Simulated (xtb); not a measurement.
# GeSiH5OF (SMILES [OH][GeH]([F])[SiH3]) at GFN2-xTB

Aim: the energy change on altering one bond length of GeSiH5OF at GFN2-xTB, from 2 runs. 

The calculation is run with xtb 6.7.1.

19 further runs of the same task are left out: 1 that didn't finish, 18 set aside as unsound or not needed.

### 1 The molecule

GeSiH5OF has 9 atoms, charge 0, and is taken as a singlet. SMILES: `[OH][GeH]([F])[SiH3]`. The coordinates come from a PBE0-D4/def2-TZVP relaxation. This is one conformer, not always the lowest.

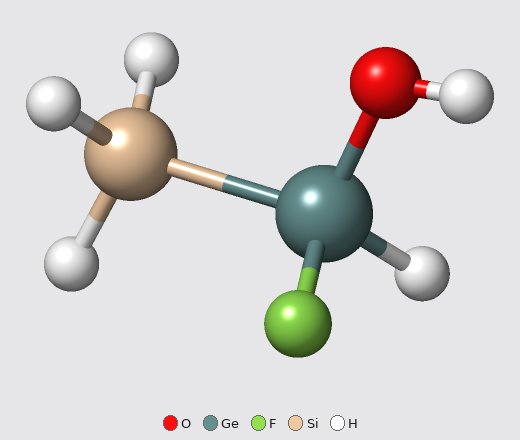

The structure, seen from a chosen angle (oxygen red, germanium teal, fluorine green, silicon light orange, hydrogen white).

### 2 Energy and forces at GFN2-xTB

Input file start.xyz:

```xyz
9

O     -0.79800     0.41680     1.78610
Ge    -0.74180     0.45120     0.01750
F     -0.47920     2.11710    -0.44470
Si     1.16680    -0.81300    -0.63840
H     -1.56580     0.86310     2.15190
H     -2.13070     0.12230    -0.56830
H      1.31080    -0.72080    -2.11290
H      0.96280    -2.22920    -0.24290
H      2.36360    -0.25370     0.03460
```

Started as:

```console
$ xtb start.xyz --grad > start.out 2> xtb.err
```

Log:

```text
* xtb version 6.7.1
[...]
          :  # basis functions                  33          :
[...]
          :  # electrons                        26          :
[...]
          :  Hamiltonian                  GFN2-xTB          :
[...]
          :  net charge                          0          :
          :  unpaired electrons                  0          :
[...]
   *** convergence criteria satisfied after 13 iterations ***
[...]
         ::                     SUMMARY                     ::
         :::::::::::::::::::::::::::::::::::::::::::::::::::::
         :: total energy             -15.088300501991 Eh    ::
         :: gradient norm              0.035018920962 Eh/a0 ::
         :: HOMO-LUMO gap              4.789403551629 eV    ::
         ::.................................................::
         :: SCC energy               -15.142975438210 Eh    ::
         :: -> isotropic ES            0.045877406551 Eh    ::
         :: -> anisotropic ES         -0.000599305847 Eh    ::
         :: -> anisotropic XC          0.000577233509 Eh    ::
         :: -> dispersion             -0.004851795236 Eh    ::
         :: repulsion energy           0.054674936219 Eh    ::
         :: add. restraining           0.000000000000 Eh    ::
         :: total charge               0.000000000000 e     ::
         :::::::::::::::::::::::::::::::::::::::::::::::::::::
[...]
        13        2.0000           -0.3948248             -10.7437 (HOMO)
        14                         -0.2188175              -5.9543 (LUMO)
[...]
     #   Z          covCN         q      C6AA      α(0)
     1   8 O        1.584    -0.482    22.542     6.407
     2  32 Ge       3.349     0.283   177.103    24.455
     3   9 F        0.715    -0.308    12.422     4.162
     4  14 Si       3.659     0.451    98.666    19.040
     5   1 H        0.811     0.310     0.691     1.305
     6   1 H        0.926    -0.044     3.949     3.108
     7   1 H        0.912    -0.077     4.830     3.438
     8   1 H        0.912    -0.075     4.780     3.420
     9   1 H        0.913    -0.058     4.285     3.238
[...]
     #   Z sym  total        # sym  WBO       # sym  WBO       # sym  WBO
 ---------------------------------------------------------------------------
     1   8 O    2.177 --     2 Ge   1.157     5 H    0.876
     2  32 Ge   3.837 --     1 O    1.157     3 F    1.054     6 H    0.782
                             4 Si   0.673
     3   9 F    1.176 --     2 Ge   1.054
     4  14 Si   3.513 --     8 H    0.881     7 H    0.880     9 H    0.874
                             2 Ge   0.673     6 H    0.118
     5   1 H    0.903 --     1 O    0.876
     6   1 H    0.998 --     2 Ge   0.782     4 Si   0.118
     7   1 H    0.993 --     4 Si   0.880
     8   1 H    0.994 --     4 Si   0.881
     9   1 H    0.997 --     4 Si   0.874
 ---------------------------------------------------------------------------
[...]
molecular dipole:
                 x           y           z       tot (Debye)
 q only:        0.276      -1.116      -0.254
   full:       -0.183      -0.862      -0.031       2.240
molecular quadrupole (traceless):
[...]
          | TOTAL ENERGY              -15.088300501991 Eh   |
          | GRADIENT NORM               0.035018920962 Eh/α |
          | HOMO-LUMO GAP               4.789403551629 eV   |
           -------------------------------------------------
[...]
```

Standard error:

```text
normal termination of xtb
```

It took 0.043 s on 1 thread of Intel Xeon Platinum 8559C (Emerald Rapids), shared host.

### 3 The distorted shape at the same level

Input file coord:

```
$coord
     -2.589950912023      1.504290025343      3.747056674297  o
     -2.483748303819      1.569296604030      0.404887050284  ge
     -1.987506223492      4.717391355044     -0.468544364518  f
      2.204932442213     -1.536347339321     -1.206401157961  si
     -4.040882630511      2.347674794763      4.438318490685  h
     -5.108388918312      0.947765681640     -0.702114513522  h
      2.477053004159     -1.362114590630     -3.992802328722  h
      1.819428312790     -4.212577477016     -0.459014475672  h
      4.466556668165     -0.479423517818      0.065384523912  h
$end
```

Started as:

```console
$ xtb coord --gfn 2 --grad > coord.out
```

Log, cut to the lines that bear on the results:

```text
* xtb version 6.7.1
[...]
          :  # basis functions                  33          :
[...]
          :  # electrons                        26          :
[...]
          :  Hamiltonian                  GFN2-xTB          :
[...]
          :  net charge                          0          :
          :  unpaired electrons                  0          :
[...]
   *** convergence criteria satisfied after 14 iterations ***
[...]
         ::                     SUMMARY                     ::
         :::::::::::::::::::::::::::::::::::::::::::::::::::::
         :: total energy             -15.050213539615 Eh    ::
         :: gradient norm              0.071790446302 Eh/a0 ::
         :: HOMO-LUMO gap              2.447798954232 eV    ::
         ::.................................................::
         :: SCC energy               -15.101112647515 Eh    ::
         :: -> isotropic ES            0.045426870865 Eh    ::
         :: -> anisotropic ES         -0.002332196838 Eh    ::
         :: -> anisotropic XC          0.003301577248 Eh    ::
         :: -> dispersion             -0.004951958395 Eh    ::
         :: repulsion energy           0.050899107899 Eh    ::
         :: add. restraining           0.000000000000 Eh    ::
         :: total charge               0.000000000000 e     ::
         :::::::::::::::::::::::::::::::::::::::::::::::::::::
[...]
        13        2.0000           -0.3638518              -9.9009 (HOMO)
        14                         -0.2738969              -7.4531 (LUMO)
[...]
molecular dipole:
                 x           y           z       tot (Debye)
 q only:        0.560      -1.352      -0.437
   full:        0.078      -1.066      -0.179       2.755
molecular quadrupole (traceless):
[...]
          | TOTAL ENERGY              -15.050213539615 Eh   |
          | GRADIENT NORM               0.071790446302 Eh/α |
          | HOMO-LUMO GAP               2.447798954232 eV   |
           -------------------------------------------------
[...]
```

Standard error:

```text
normal termination of xtb
```

Wall time 0.06 s (1 thread of Intel Xeon Platinum 8559C (Emerald Rapids), shared host).

### 4 Summary of results

Level: GFN2-xTB.

```
                                                           quantity          value
                                          first shape: total energy   -15.08830 Eh
                                         first shape: dipole moment         2.24 D
                                           first shape: HOMO energy      -10.74 eV
                                           first shape: LUMO energy       -5.95 eV
                                         first shape: HOMO–LUMO gap        4.79 eV
                                     first shape: dispersion energy  -12.74 kJ/mol
                              first shape: largest force on an atom     1.394 eV/Å
                        first shape: mean polarisability (D4 model)     68.6 bohr³
                                      distorted shape: total energy   -15.05021 Eh
                                     distorted shape: dipole moment         2.75 D
                                       distorted shape: HOMO energy       -9.90 eV
                                       distorted shape: LUMO energy       -7.45 eV
                                     distorted shape: HOMO–LUMO gap        2.45 eV
                                 distorted shape: dispersion energy  -13.00 kJ/mol
                          distorted shape: largest force on an atom     3.249 eV/Å
                    distorted shape: mean polarisability (D4 model)     82.6 bohr³
energy change with the Ge2–Si4 bond stretched from 2.381 to 3.096 Å       1.036 eV
```

**Reading.** With the Ge2–Si4 bond stretched from 2.381 to 3.096 Å the energy rises by 1.04 eV (100 kJ/mol). The first shape isn't relaxed at this level, so the change isn't measured from a minimum. The largest force (first shape) is 1.39 eV/Å: the shape isn't a stationary point for this species at this level.
